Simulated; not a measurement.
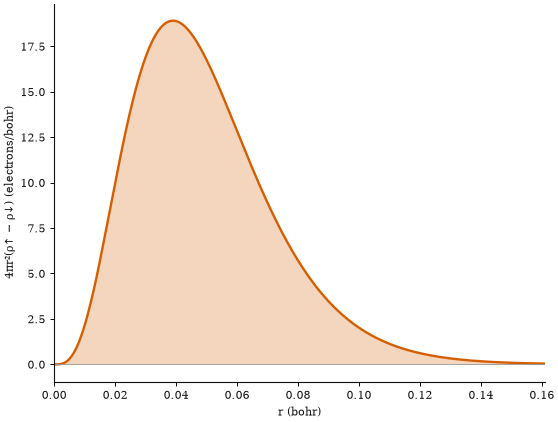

System: the Pu⁸⁹⁺ ion, configuration [He] 2s2 2p1 (high spin). All numbers are computed, not measured: scalar-relativistic Kohn-Sham, SCAN, spin-polarised, spherical densities, finite nucleus (the in-house radial solver).

```
Z 94
configuration [He] 2s2 2p1 3s0 3p0
relativity scalar-relativistic
functional scan,scan
spin polarised
nucleus finite rms 5.8948 fm
c 137.035999084
```

The plot shows the radial spin density.

**Read the plot.**

The curve integrates to 1 unpaired electron, held by 2p (+1). Its largest value, 18.9 electrons/bohr, lies near r = 0.039 bohr. Regions of the opposite sign are negligible.

Run time: the run behind this took 0.17 s (wall time) on one thread (processor not recorded).
